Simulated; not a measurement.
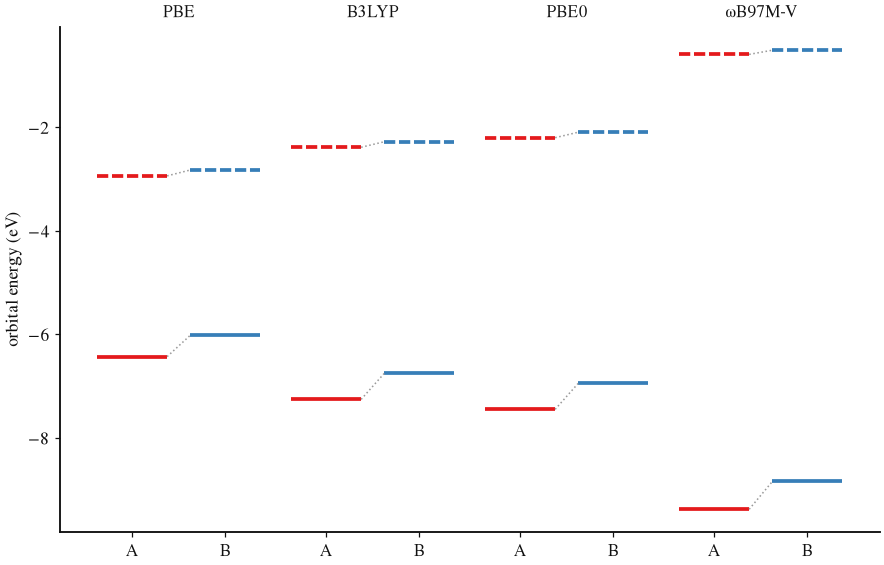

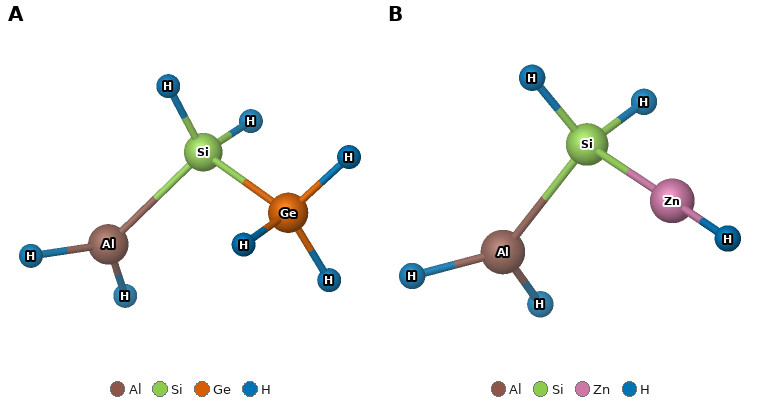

One change: A, AlGeSiH₇ (SMILES [AlH2][SiH2][GeH3]), becomes B, ZnAlSiH₅ (SMILES [AlH2][SiH2][ZnH]). GeH₃ on Si is replaced by ZnH. HOMO (solid) and LUMO (dashed) computed in def2-TZVPP at PBE0-D4/def2-TZVP geometries, both minima by their frequencies, gas phase.

### What does the change do to HOMO and LUMO?

PBE: the HOMO rises by 0.41 eV, the LUMO rises by 0.11 eV, and the separation goes from 3.49 to 3.19 eV. B3LYP: the HOMO rises by 0.51 eV, the LUMO rises by 0.11 eV, and the separation goes from 4.87 to 4.47 eV. PBE0: the HOMO rises by 0.51 eV, the LUMO rises by 0.11 eV, and the separation goes from 5.25 to 4.85 eV. ωB97M-V: the HOMO rises by 0.54 eV, the LUMO rises by 0.08 eV, and the separation goes from 8.79 to 8.33 eV.

### Do the functionals agree on the effect?

They agree on the direction for both levels; the HOMO shift lies between 0.41 and 0.54 eV and the LUMO shift between 0.08 and 0.11 eV, while the separations themselves differ by up to 5.3 eV between functionals.
